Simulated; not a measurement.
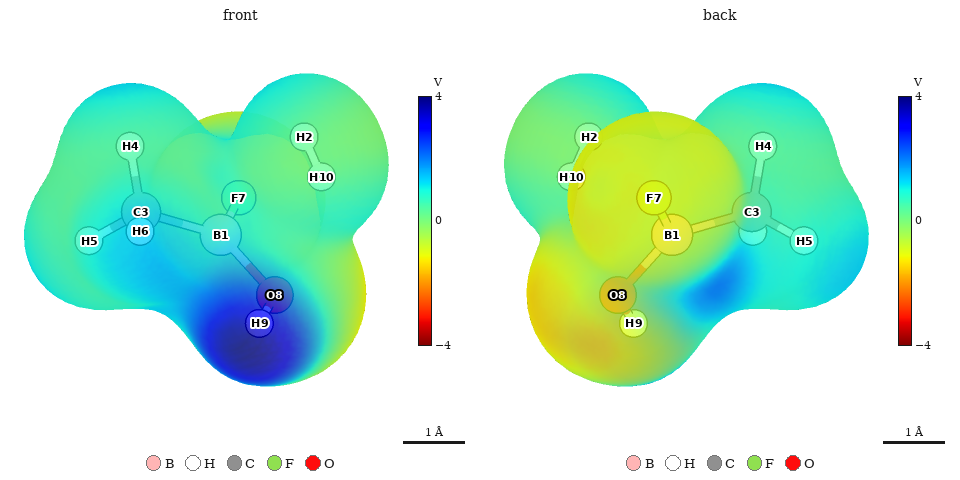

Figure 1: CH4BFO···H2. The molecular electrostatic potential painted on the density surface at 0.004 e/bohr³, seen from the front and from behind; red is negative and blue positive.

Not at a stationary point (largest force 1.8 eV/Å).

Level of theory: RKS PBE0/def2-SVPD.

```
atom    x (Å)    y (Å)    z (Å)
   B   0.0195   0.6282  -0.2284
   H   0.0715  -0.5775   1.8425
   C   1.3915   0.0838  -0.7437
   H   1.4255  -1.0128  -0.6820
   H   1.4999   0.3332  -1.8117
   H   2.2647   0.4924  -0.2166
   F  -1.1090  -0.0221  -0.5297
   O  -0.1702   1.8013   0.4762
   H   0.6425   2.2854   0.6377
   H  -0.0812   0.1185   1.9230
```

Which sites attract a positive test charge, and which a negative one?

Answer. A positive charge is drawn to the negative regions and a negative charge to the positive ones. The most negative region (about −1.5 V) lies over O8, the most positive (about +3.7 V) over H9. O8 is a likely acceptor of a hydrogen bond.

Run time: the PBE0/def2-SVPD relaxation behind this (10 atoms in its input) took 20 s on 4 threads of Intel Xeon Platinum 8488C (Sapphire Rapids), with a peak memory of 0.3 GiB. The host was shared, so the time is rough. The program was a development build.
